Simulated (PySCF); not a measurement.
```xyz
6
charge 0, multiplicity 1
B    -1.4096   -1.1938   -0.9050
C    -0.1892   -1.0051   -0.0007
C    -0.0761    0.2884    0.3271
H     0.7121    0.6816    0.9630
H     0.5151   -1.7499    0.3581
H    -0.7965    1.0159   -0.0465
```

Describe the molecule in this file.

The molecule is C2H3B. This geometry has Cs symmetry. All atoms lie on one plane. Coordination: 2 C trigonal planar.

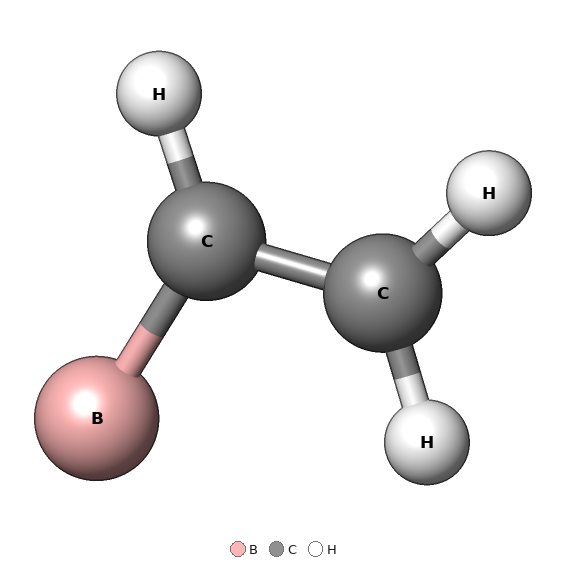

(Drawn from a calculation with PySCF.)

The PBE-D4/def2-TZVPP run behind this (6 atoms in its input) needed 5.4 s on 2 threads of AMD EPYC 7B13. The host was shared with other jobs.
